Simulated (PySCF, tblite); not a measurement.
# C5H8N2: protonation, part 3 of 3

tblite 0.8.0 and PySCF 2.14.0. Atoms count from 0. The steps go on from the part before.

## (20) Protonation: wB97X-D3(BJ)/def2-TZVP

This step combines the energies above: geometries from PBE0-D3(BJ)/def2-SVP, zero-point and thermal terms from GFN2-xTB.

What the job is given:

```
{"job": {"kind": "pa", "geom": {"xc": "PBE0", "basis": "def2-SVP", "d3": "d3bj", "grid": 1}, "level": {"xc": "wB97X", "basis": "def2-TZVP", "d3": "d3bj", "solvents": ["chloroform", "tetrahydrofuran"]}}, "charge": 0, "multiplicity": 1}
C     -1.819636    -0.738259    -0.063270
C     -0.334240    -0.760745    -0.016936
N      0.417652    -1.838623     0.002639
C      1.708309    -1.395219     0.044658
C      1.741575    -0.022905     0.051055
N      0.426119     0.376499     0.011290
C     -0.063108     1.729880     0.003281
H     -2.200144    -0.218834    -0.958408
H     -2.255755    -0.240713     0.818880
H     -2.175541    -1.775187    -0.087036
H      2.552943    -2.082977     0.068012
H      2.559720     0.693157     0.079328
H     -0.660734     1.931644    -0.899158
H     -0.688006     1.933819     0.886742
H      0.786825     2.423365     0.015095
```

Output (the driver's rows laid out field by field):

```text
protonation site by site, wB97X-D3(BJ)/def2-TZVP // PBE0-D3(BJ)/def2-SVP

row 1
  formula                 C5H9N2
  charge                  1
  multiplicity            1
  smiles                  Cc1[nH+]ccn1C
  kept                    yes
  pieces                  1
  point_group             Cs
  atom                    2
  element                 N
  electronic              1028.92
  enthalpy                1002.62
  free_energy             970.92
  solution                chloroform 1131.01, tetrahydrofuran 1145.67
  share_gas               1.0
  share_solution          chloroform 1.0, tetrahydrofuran 1.0

row 2
  formula                 C5H9N2
  charge                  1
  multiplicity            1
  smiles                  CC1=NC=C[N@H+]1C
  kept                    yes
  pieces                  1
  point_group             C1
  atom                    5
  element                 N
  electronic              824.65
  enthalpy                803.44
  free_energy             771.79
  solution                chloroform 950.83, tetrahydrofuran 968.69
  share_gas               1.3e-35
  share_solution          chloroform 2.715e-32, tetrahydrofuran 9.873e-32
```

It took 5.1 min on 1 thread of Arm Neoverse V2, shared host; peak memory 1.4 GiB.

Energy given off on adding a proton (kJ/mol, gas phase, 298 K for the thermal columns):

```
site           product  electronic  enthalpy  free energy
  N2     Cc1[nH+]ccn1C      1028.9    1002.6        970.9
  N5  CC1=NC=C[N@H+]1C       824.6     803.4        771.8
```

Free energies in a continuum (kJ/mol, same sign; the bare proton is left unsolvated, so these are no solution acidities or basicities): chloroform: N2 1131.0, N5 950.8; tetrahydrofuran: N2 1145.7, N5 968.7.

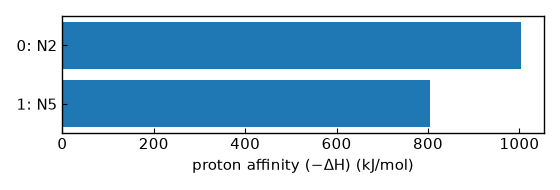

Energy given off on adding a proton, as enthalpies.

## (21) Single point (C₅H₈N₂): B97-2/def2-SVP

Geometry: PBE0-D3(BJ)/def2-SVP.

The job, as its differences from that of step 20:

```diff
@@ -1,2 +1,2 @@
-{"job": {"kind": "pa", "geom": {"xc": "PBE0", "basis": "def2-SVP", "d3": "d3bj", "grid": 1}, "level": {"xc": "wB97X", "basis": "def2-TZVP", "d3": "d3bj", "solvents": ["chloroform", "tetrahydrofuran"]}}, "charge": 0, "multiplicity": 1}
+{"job": {"kind": "sp", "xc": "B97-2", "basis": "def2-SVP", "grid": 2}, "charge": 0, "multiplicity": 1}
 C     -1.819636    -0.738259    -0.063270
```

What it wrote:

```text
coarse grid: 12520 points
cycle   1  E = -304.4462758091  dE =  1.051e+00  |g| = 4.420e-01  |ddm| = 4.121e+00
cycle   2  E = -304.3606892239  dE =  8.559e-02  |g| = 7.588e-01  |ddm| = 1.385e+00
cycle   3  E = -304.4963145848  dE = -1.356e-01  |g| = 1.186e-01  |ddm| = 8.910e-01
cycle   4  E = -304.4995481090  dE = -3.234e-03  |g| = 3.297e-02  |ddm| = 1.361e-01
cycle   5  E = -304.4997887880  dE = -2.407e-04  |g| = 1.168e-02  |ddm| = 4.036e-02
cycle   6  E = -304.4998180760  dE = -2.929e-05  |g| = 3.452e-03  |ddm| = 1.314e-02
cycle   7  E = -304.4998208743  dE = -2.798e-06  |g| = 6.021e-04  |ddm| = 3.597e-03
final grid: 121000 points
cycle   8  E = -304.5265698465  dE = -3.177e-05  |g| = 2.076e-03  |ddm| = 3.246e-02
cycle   9  E = -304.5265693563  dE =  4.902e-07  |g| = 2.605e-03  |ddm| = 4.517e-03
cycle  10  E = -304.5265709811  dE = -1.625e-06  |g| = 4.848e-04  |ddm| = 2.654e-03
cycle  11  E = -304.5265710228  dE = -4.172e-08  |g| = 2.559e-04  |ddm| = 7.206e-04
cycle  12  E = -304.5265710383  dE = -1.541e-08  |g| = 6.439e-05  |ddm| = 2.911e-04
cycle  13  E = -304.5265710391  dE = -8.582e-10  |g| = 2.398e-05  |ddm| = 7.786e-05
converged SCF energy = -304.5265710391
```

Run time: 5.4 s. Hardware: 1 thread of Arm Neoverse V2, shared host; peak memory 0.74 GiB.

## (22) Single point (C₅H₉N₂+, Cc1[nH+]ccn1C): B97-2/def2-SVP

Geometry: PBE0-D3(BJ)/def2-SVP.

What the job is given:

```
{"job": {"kind": "sp", "xc": "B97-2", "basis": "def2-SVP", "grid": 2}, "charge": 1, "multiplicity": 1}
C     -1.831335    -0.764366    -0.070999
C     -0.355383    -0.737302    -0.024318
N      0.466993    -1.792730    -0.005827
C      1.776796    -1.381945     0.038718
C      1.745396    -0.021653     0.047832
N      0.419250     0.355850     0.008426
C     -0.074127     1.724290     0.004923
H     -2.204558    -0.241463    -0.965207
H     -2.260387    -0.269713     0.814261
H     -2.199344    -1.797385    -0.099129
H      2.611921    -2.076820     0.059754
H      2.553529     0.704513     0.078696
H     -0.669449     1.911348    -0.898934
H     -0.686413     1.910687     0.897690
H      0.782813     2.406447     0.012684
H      0.152750    -2.758431    -0.023494
```

What it wrote:

```text
coarse grid: 13136 points
cycle   1  E = -304.8683030393  dE =  1.337e+00  |g| = 3.251e-01  |ddm| = 4.161e+00
cycle   2  E = -304.8514204712  dE =  1.688e-02  |g| = 4.288e-01  |ddm| = 8.329e-01
cycle   3  E = -304.8951979779  dE = -4.378e-02  |g| = 6.557e-02  |ddm| = 4.312e-01
cycle   4  E = -304.8960919474  dE = -8.940e-04  |g| = 3.084e-02  |ddm| = 8.883e-02
cycle   5  E = -304.8963233837  dE = -2.314e-04  |g| = 7.955e-03  |ddm| = 3.110e-02
cycle   6  E = -304.8963347074  dE = -1.132e-05  |g| = 3.129e-03  |ddm| = 8.100e-03
cycle   7  E = -304.8963370296  dE = -2.322e-06  |g| = 7.562e-04  |ddm| = 3.278e-03
final grid: 126376 points
cycle   8  E = -304.9220417675  dE = -3.441e-05  |g| = 2.492e-03  |ddm| = 3.355e-02
cycle   9  E = -304.9220404635  dE =  1.304e-06  |g| = 3.534e-03  |ddm| = 4.945e-03
cycle  10  E = -304.9220431910  dE = -2.727e-06  |g| = 6.460e-04  |ddm| = 3.061e-03
cycle  11  E = -304.9220432864  dE = -9.543e-08  |g| = 1.743e-04  |ddm| = 7.085e-04
cycle  12  E = -304.9220432938  dE = -7.349e-09  |g| = 3.948e-05  |ddm| = 1.819e-04
converged SCF energy = -304.9220432938
```

Wall time 5.3 s (1 thread of Arm Neoverse V2, shared host); peak memory 0.77 GiB.

## (23) Single point (C5H8N2): B97-2/def2-SVP in methanol

Geometry: PBE0-D3(BJ)/def2-SVP.

What the job is given:

```
{"job": {"kind": "sp", "xc": "B97-2", "basis": "def2-SVP", "grid": 2, "solvent": "methanol"}, "charge": 0, "multiplicity": 1}
C     -1.819636    -0.738259    -0.063270
C     -0.334240    -0.760745    -0.016936
N      0.417652    -1.838623     0.002639
C      1.708309    -1.395219     0.044658
C      1.741575    -0.022905     0.051055
N      0.426119     0.376499     0.011290
C     -0.063108     1.729880     0.003281
H     -2.200144    -0.218834    -0.958408
H     -2.255755    -0.240713     0.818880
H     -2.175541    -1.775187    -0.087036
H      2.552943    -2.082977     0.068012
H      2.559720     0.693157     0.079328
H     -0.660734     1.931644    -0.899158
H     -0.688006     1.933819     0.886742
H      0.786825     2.423365     0.015095
```

What it wrote:

```text
final grid: 121000 points
cycle   1  E = -304.5373629741  dE = -1.104e-03  |g| = 6.458e-02  |ddm| = 2.951e-01
cycle   2  E = -304.5352206808  dE =  2.142e-03  |g| = 1.155e-01  |ddm| = 1.723e-01
cycle   3  E = -304.5383866902  dE = -3.166e-03  |g| = 7.573e-03  |ddm| = 1.060e-01
cycle   4  E = -304.5383998392  dE = -1.315e-05  |g| = 1.949e-03  |ddm| = 8.851e-03
cycle   5  E = -304.5384005707  dE = -7.315e-07  |g| = 7.013e-04  |ddm| = 2.013e-03
cycle   6  E = -304.5384006741  dE = -1.034e-07  |g| = 1.949e-04  |ddm| = 7.297e-04
cycle   7  E = -304.5384006827  dE = -8.590e-09  |g| = 4.384e-05  |ddm| = 2.349e-04
converged SCF energy = -304.5384006827
```

Run time: 5.7 s. Hardware: 1 thread of Arm Neoverse V2, shared host; peak memory 0.86 GiB.

## (24) Single point (C₅H₉N₂+, Cc1[nH+]ccn1C): B97-2/def2-SVP in methanol

Geometry: PBE0-D3(BJ)/def2-SVP.

What the job is given:

```
{"job": {"kind": "sp", "xc": "B97-2", "basis": "def2-SVP", "grid": 2, "solvent": "methanol"}, "charge": 1, "multiplicity": 1}
C     -1.831335    -0.764366    -0.070999
C     -0.355383    -0.737302    -0.024318
N      0.466993    -1.792730    -0.005827
C      1.776796    -1.381945     0.038718
C      1.745396    -0.021653     0.047832
N      0.419250     0.355850     0.008426
C     -0.074127     1.724290     0.004923
H     -2.204558    -0.241463    -0.965207
H     -2.260387    -0.269713     0.814261
H     -2.199344    -1.797385    -0.099129
H      2.611921    -2.076820     0.059754
H      2.553529     0.704513     0.078696
H     -0.669449     1.911348    -0.898934
H     -0.686413     1.910687     0.897690
H      0.782813     2.406447     0.012684
H      0.152750    -2.758431    -0.023494
```

What it wrote:

```text
final grid: 126376 points
cycle   1  E = -305.0074005441  dE = -4.370e-04  |g| = 2.352e-02  |ddm| = 1.522e-01
cycle   2  E = -305.0072486570  dE =  1.519e-04  |g| = 3.402e-02  |ddm| = 5.366e-02
cycle   3  E = -305.0075458322  dE = -2.972e-04  |g| = 2.268e-03  |ddm| = 3.267e-02
cycle   4  E = -305.0075465674  dE = -7.352e-07  |g| = 1.346e-03  |ddm| = 2.750e-03
cycle   5  E = -305.0075469598  dE = -3.924e-07  |g| = 2.666e-04  |ddm| = 1.216e-03
cycle   6  E = -305.0075469730  dE = -1.315e-08  |g| = 1.194e-04  |ddm| = 2.971e-04
cycle   7  E = -305.0075469761  dE = -3.105e-09  |g| = 2.269e-05  |ddm| = 1.067e-04
converged SCF energy = -305.0075469761
```

Wall time 6.8 s (1 thread of Arm Neoverse V2, shared host); peak memory 0.91 GiB.

## (25) Single point (C₅H₉N₂+, CC1=NC=C[N@H+]1C): B97-2/def2-SVP

Geometry: PBE0-D3(BJ)/def2-SVP.

What the job is given:

```
{"job": {"kind": "sp", "xc": "B97-2", "basis": "def2-SVP", "grid": 2}, "charge": 1, "multiplicity": 1}
C     -1.874332    -0.778364     0.163152
C     -0.402364    -0.803379     0.095735
N      0.378941    -1.740980    -0.238134
C      1.705263    -1.288704    -0.134104
C      1.770359    -0.019382     0.286799
N      0.394286     0.433407     0.472234
C      0.033899     1.661584    -0.303425
H     -2.302524    -0.084037    -0.577901
H     -2.235843    -0.481235     1.160249
H     -2.237370    -1.789137    -0.059733
H      2.535458    -1.950086    -0.381370
H      2.598849     0.657642     0.485122
H      0.170441     1.443374    -1.369661
H     -1.009501     1.924033    -0.091351
H      0.696515     2.479258     0.004472
H      0.226661     0.615531     1.474739
```

What it wrote:

```text
coarse grid: 13136 points
cycle   1  E = -304.7293817813  dE =  1.233e+00  |g| = 5.551e-01  |ddm| = 4.117e+00
cycle   2  E = -304.5427632145  dE =  1.866e-01  |g| = 1.088e+00  |ddm| = 1.674e+00
cycle   3  E = -304.8043136078  dE = -2.616e-01  |g| = 1.194e-01  |ddm| = 1.052e+00
cycle   4  E = -304.8068094826  dE = -2.496e-03  |g| = 6.417e-02  |ddm| = 1.534e-01
cycle   5  E = -304.8077575302  dE = -9.480e-04  |g| = 1.179e-02  |ddm| = 6.440e-02
cycle   6  E = -304.8077856783  dE = -2.815e-05  |g| = 3.861e-03  |ddm| = 1.315e-02
cycle   7  E = -304.8077891436  dE = -3.465e-06  |g| = 1.096e-03  |ddm| = 4.021e-03
final grid: 126376 points
cycle   8  E = -304.8340016302  dE = -3.599e-05  |g| = 3.774e-03  |ddm| = 3.386e-02
cycle   9  E = -304.8339973591  dE =  4.271e-06  |g| = 5.713e-03  |ddm| = 8.018e-03
cycle  10  E = -304.8340048424  dE = -7.483e-06  |g| = 6.140e-04  |ddm| = 4.967e-03
cycle  11  E = -304.8340049250  dE = -8.266e-08  |g| = 2.507e-04  |ddm| = 7.905e-04
cycle  12  E = -304.8340049393  dE = -1.426e-08  |g| = 9.044e-05  |ddm| = 2.890e-04
cycle  13  E = -304.8340049411  dE = -1.800e-09  |g| = 2.783e-05  |ddm| = 9.476e-05
converged SCF energy = -304.8340049411
```

Run time: 5.7 s. Hardware: 1 thread of Arm Neoverse V2, shared host; peak memory 0.78 GiB.

## (26) Single point (C5H9N2+, CC1=NC=C[N@H+]1C): B97-2/def2-SVP in methanol

Geometry: PBE0-D3(BJ)/def2-SVP.

The job, as its differences from that of step 25:

```diff
@@ -1,2 +1,2 @@
-{"job": {"kind": "sp", "xc": "B97-2", "basis": "def2-SVP", "grid": 2}, "charge": 1, "multiplicity": 1}
+{"job": {"kind": "sp", "xc": "B97-2", "basis": "def2-SVP", "grid": 2, "solvent": "methanol"}, "charge": 1, "multiplicity": 1}
 C     -1.874332    -0.778364     0.163152
```

What it wrote:

```text
final grid: 126376 points
cycle   1  E = -304.9285037243  dE = -1.087e-03  |g| = 8.479e-02  |ddm| = 3.187e-01
cycle   2  E = -304.9242252150  dE =  4.279e-03  |g| = 1.597e-01  |ddm| = 2.160e-01
cycle   3  E = -304.9302797905  dE = -6.055e-03  |g| = 5.616e-03  |ddm| = 1.360e-01
cycle   4  E = -304.9302854044  dE = -5.614e-06  |g| = 3.121e-03  |ddm| = 8.021e-03
cycle   5  E = -304.9302876701  dE = -2.266e-06  |g| = 7.132e-04  |ddm| = 3.217e-03
cycle   6  E = -304.9302877853  dE = -1.153e-07  |g| = 2.515e-04  |ddm| = 8.909e-04
cycle   7  E = -304.9302878007  dE = -1.543e-08  |g| = 4.128e-05  |ddm| = 2.391e-04
cycle   8  E = -304.9302878011  dE = -3.433e-10  |g| = 1.611e-05  |ddm| = 4.693e-05
converged SCF energy = -304.9302878011
```

Wall time 7 s (1 thread of Arm Neoverse V2, shared host); peak memory 0.91 GiB.

## (27) Protonation: B97-2/def2-SVP

This step combines the energies above: geometries from PBE0-D3(BJ)/def2-SVP, zero-point and thermal terms from GFN2-xTB.

What the job is given:

```
{"job": {"kind": "pa", "geom": {"xc": "PBE0", "basis": "def2-SVP", "d3": "d3bj", "grid": 1}, "level": {"xc": "B97-2", "basis": "def2-SVP", "solvents": ["methanol"]}}, "charge": 0, "multiplicity": 1}
C     -1.819636    -0.738259    -0.063270
C     -0.334240    -0.760745    -0.016936
N      0.417652    -1.838623     0.002639
C      1.708309    -1.395219     0.044658
C      1.741575    -0.022905     0.051055
N      0.426119     0.376499     0.011290
C     -0.063108     1.729880     0.003281
H     -2.200144    -0.218834    -0.958408
H     -2.255755    -0.240713     0.818880
H     -2.175541    -1.775187    -0.087036
H      2.552943    -2.082977     0.068012
H      2.559720     0.693157     0.079328
H     -0.660734     1.931644    -0.899158
H     -0.688006     1.933819     0.886742
H      0.786825     2.423365     0.015095
```

Output (the driver's rows laid out field by field):

```text
protonation site by site, B97-2/def2-SVP // PBE0-D3(BJ)/def2-SVP

row 1
  formula                 C5H9N2
  charge                  1
  multiplicity            1
  smiles                  Cc1[nH+]ccn1C
  kept                    yes
  pieces                  1
  point_group             Cs
  atom                    2
  element                 N
  electronic              1038.31
  enthalpy                1012.01
  free_energy             980.31
  solution                methanol 1173.74
  share_gas               1.0
  share_solution          methanol 1.0

row 2
  formula                 C5H9N2
  charge                  1
  multiplicity            1
  smiles                  CC1=NC=C[N@H+]1C
  kept                    yes
  pieces                  1
  point_group             C1
  atom                    5
  element                 N
  electronic              807.17
  enthalpy                785.95
  free_energy             754.31
  solution                methanol 976.04
  share_gas               2.55e-40
  share_solution          methanol 2.315e-35
```

Run time: 36 s. Hardware: 1 thread of Arm Neoverse V2, shared host; peak memory 0.91 GiB.

Energy given off on adding a proton (kJ/mol, gas phase, 298 K for the thermal columns):

```
site           product  electronic  enthalpy  free energy
  N2     Cc1[nH+]ccn1C      1038.3    1012.0        980.3
  N5  CC1=NC=C[N@H+]1C       807.2     786.0        754.3
```

Free energies in a continuum (kJ/mol, same sign; the bare proton is left unsolvated, so these are no solution acidities or basicities): methanol: N2 1173.7, N5 976.0.

## (28) Results

This closing draws on all 3 parts.

| quantity | value |
| --- | --- |
| strongest single infrared mode (GFN2-xTB) | 1451 cm⁻¹, 118 km/mol |
| zero-point energy (GFN2-xTB) | 77.6 kcal/mol |
| point group | Cs |
| rotational constants (main isotopes) | 3.93, 3.33, 1.85 GHz |
| proton affinity (−ΔH), N2 (wB97X-D3(BJ)/def2-TZVP) | 1002.6 kJ/mol |
| proton affinity (−ΔH), N5 (wB97X-D3(BJ)/def2-TZVP) | 803.4 kJ/mol |
| proton affinity (−ΔH), N2 (B97-2/def2-SVP) | 1012.0 kJ/mol |
| proton affinity (−ΔH), N5 (B97-2/def2-SVP) | 786.0 kJ/mol |

What this shows: No mode is imaginary among the 39: a minimum at this level. The strongest single mode, at 1451 cm⁻¹, is spread over many atoms; the largest shares are those of N5, C1. Unscaled tight-binding wavenumbers are off by several per cent, some by more. Its intensities can rank the bands wrongly. The optimisation took 2 steps and gained 0.037 eV; among the close pairs (by a distance rule), C3–H10 changed most, from 1.071 to 1.089 Å (PBE0/def2-SVP). At wB97X-D3(BJ)/def2-TZVP the proton affinity (−ΔH) runs from 803.4 kJ/mol (N5) to 1002.6 kJ/mol (N2). At B97-2/def2-SVP the proton affinity (−ΔH) runs from 786.0 kJ/mol (N5) to 1012.0 kJ/mol (N2).
